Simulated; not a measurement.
**Geometry relaxation of B2Si2PNH10 (part 4 of 4)**

B2Si2PNH10; RKS B3LYP-D4/6-31G*. The run did not end well. It belongs to a series of runs on one base structure; here: end point B relaxed.

Geometry of the input (Å):
```
N  -1.4197  -0.8178  0.9047
B  -0.0772  -0.9822  0.3161
Si 0.5353  -2.7811  -0.0047
B  1.0212  0.3138  0.0179
Si 0.3931  2.1349  0.2945
P  -0.9190  2.8291  -1.3369
H  -1.3406  -0.2270  1.7831
H  -1.9675  -0.1651  0.2146
H  0.9041  -2.9275  -1.3718
H  -0.4755  -3.7446  0.4074
H  1.7593  -3.0172  0.8448
H  2.0882  0.0968  -0.2625
H  1.5358  3.0265  0.3220
H  -0.3396  2.2636  1.6152
H  -1.9072  3.3615  -0.4057
H  -0.2379  4.0802  -1.4780
```

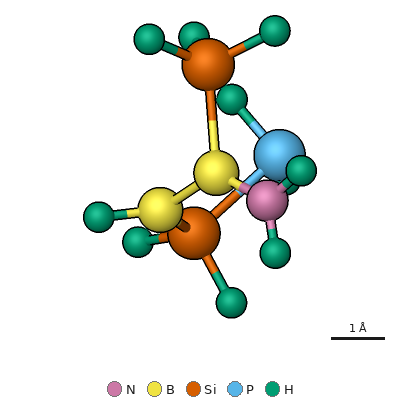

**Figure 1.** The geometry at step 40 of the log (ball-and-stick view, seen at an oblique angle).

Trajectory as extended XYZ, continued:
```
16
Properties=species:S:1:pos:R:3:forces:R:3 step=39 energy=-28050.48945
N    -1.0192   -1.1829    1.8863    0.0038   0.0012  -0.0103
B    -0.0092   -0.7475    1.0277   -0.0102  -0.0099   0.0113
Si    0.2943   -1.8406   -0.6868    0.0014  -0.0043  -0.0147
B     1.0115    0.5383    1.0706    0.0190  -0.0007  -0.0025
Si    0.3750    2.2973    0.3083   -0.0107   0.0451   0.0204
P    -1.1267    1.9343   -1.3797    0.0519  -0.0176  -0.0095
H    -1.2422   -0.7249    2.7613    0.0055  -0.0004  -0.0103
H    -1.6210   -1.9743    1.6972    0.0017   0.0076   0.0015
H     0.6232   -1.0102   -1.8808   -0.0065  -0.0108   0.0196
H    -0.9256   -2.6426   -1.0132    0.0179   0.0100   0.0040
H     1.4260   -2.7970   -0.5020   -0.0128   0.0095  -0.0017
H     2.1576    0.4363    1.4118   -0.0228   0.0053  -0.0052
H     1.4373    3.2750   -0.0807   -0.0320  -0.0291   0.0044
H    -0.4296    2.9507    1.3928    0.0264  -0.0216  -0.0267
H    -1.2478    3.2977   -1.7763    0.0019   0.0079  -0.0031
H    -0.1507    1.6342   -2.3757   -0.0345   0.0078   0.0226
16
Properties=species:S:1:pos:R:3:forces:R:3 step=40 energy=-28050.48969
N    -1.0200   -1.1792    1.8838    0.0016   0.0011  -0.0039
B    -0.0075   -0.7481    1.0264   -0.0091  -0.0031   0.0010
Si    0.2948   -1.8427   -0.6868    0.0027  -0.0023  -0.0050
B     1.0138    0.5374    1.0683    0.0132  -0.0030   0.0099
Si    0.3741    2.2969    0.3109   -0.0103   0.0220   0.0007
P    -1.1258    1.9333   -1.3774    0.0305  -0.0063  -0.0096
H    -1.2432   -0.7185    2.7573    0.0039   0.0003  -0.0060
H    -1.6242   -1.9688    1.6951    0.0017   0.0036   0.0005
H     0.6195   -1.0120   -1.8809   -0.0021  -0.0046   0.0074
H    -0.9232   -2.6472   -1.0108    0.0063   0.0042   0.0018
H     1.4282   -2.7965   -0.5033   -0.0052   0.0050  -0.0012
H     2.1597    0.4360    1.4091   -0.0133   0.0036  -0.0051
H     1.4323    3.2760   -0.0806   -0.0124  -0.0125   0.0060
H    -0.4301    2.9460    1.3961    0.0146  -0.0098  -0.0091
H    -1.2468    3.2970   -1.7748    0.0012  -0.0007   0.0010
H    -0.1489    1.6342   -2.3718   -0.0232   0.0026   0.0116
```

Outcome:

- outcome: not converged
- hardware: 2 threads of Arm Neoverse V2, 24 GiB of memory available, shared host
- wall time: 2.9 min (CPU time 5.6 min)
- peak memory: 0.33 GiB

The run did not converge: “geometry relaxation did not converge after 40 steps: max|allowed force component| = 3.05e-2 eV/Å (threshold 1.5e-2). Raise `relax.max_steps` over both its present limit and 40, loosen `relax.f_tol`, or start from a geometry closer to equilibrium …” Its last values aren't those of a finished run.
